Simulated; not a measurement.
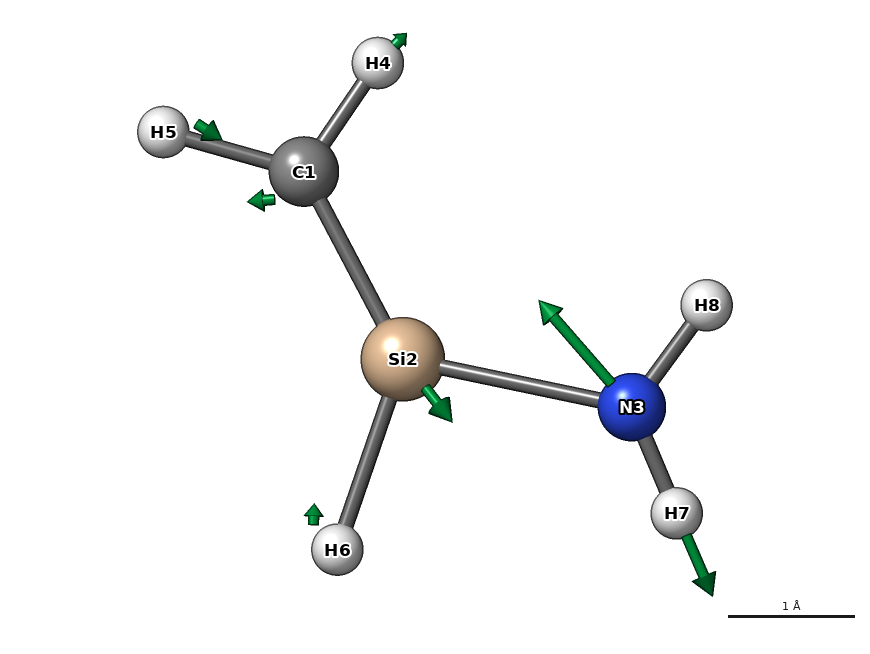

Arrows show the forces on the atoms, 0.1 Å of arrow for 1 eV/Å; forces under a tenth of the largest aren't drawn. Level of theory: BLYP-D4/def2-TZVPP.

### On which atom is the force largest, and how large is it?

On N3: 8.97 eV/Å.

### Which bond do the forces act along most?

N3–H7, now 0.919 Å: the forces push its atoms apart, so a first step downhill lengthens it.

List the force components in the frame of the picture (x right, y up, z towards the viewer), in eV/Å.

```tsv
atom	Fx	Fy	Fz
C1	−2.25	−0.20	−0.28
Si2	2.19	−2.79	1.09
N3	−5.86	6.72	−0.93
H4	1.02	1.06	0.03
H5	2.11	−1.36	0.45
H6	0.08	1.75	−0.17
H7	2.15	−4.96	−0.23
H8	0.56	−0.21	0.05
```

The BLYP-D4/def2-TZVPP run behind this (8 atoms in its input) took 0.8 s of wall time on 4 threads (processor not recorded). The program was a development build.
